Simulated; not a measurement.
```xyz
12

O     0.2927    2.0055    0.3243
Si    0.4062    0.3717    0.4507
F     1.3593   -0.0030    1.6930
Si   -1.6880   -0.5953    0.9185
Si    1.4305   -0.3571   -1.5288
H    -0.1955    2.4863    0.9954
H    -1.5473   -2.0457    1.2141
H    -2.5867   -0.4282   -0.2558
H    -2.3126    0.0798    2.0911
H     2.7402    0.3171   -1.7288
H     1.6402   -1.8283   -1.4596
H     0.5379   -0.0580   -2.6803
```

Geometry: PBE0-D4/def2-TZVP.

Theory: RKS PBE0-D4/def2-TZVPP.

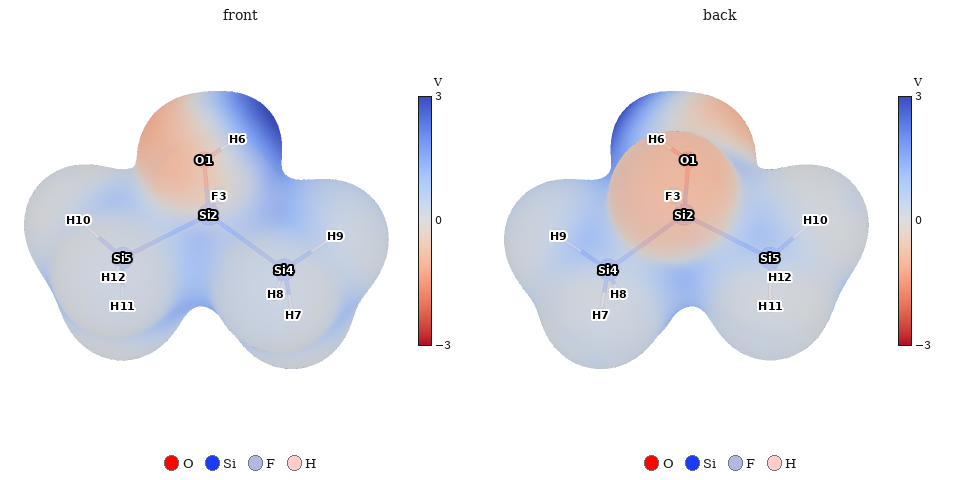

FH$_{7}$OSi$_{3}$ (SMILES O[Si](F)([SiH3])[SiH3]). The molecular electrostatic potential painted on the density surface at 0.002 e/bohr³, seen from the front and from behind; red is negative and blue positive.

Question: Which sites attract a positive test charge, and which a negative one?

Answer: A positive charge is drawn to the negative regions and a negative charge to the positive ones. The most negative region (about −1.0 V) lies over O1, the most positive (about +2.8 V) over H6. O1 is a likely acceptor of a hydrogen bond.

The PBE0-D4/def2-TZVPP single point behind this (12 atoms in its input) needed 2.8 s of wall time on 4 threads of Intel Xeon Platinum 8581C. Command: `dft run in.yaml --threads 4 --pin off --events-out ev --progress --plain --max-ram 10444MiB`. The host was shared, so the time is rough. The program was a development build.
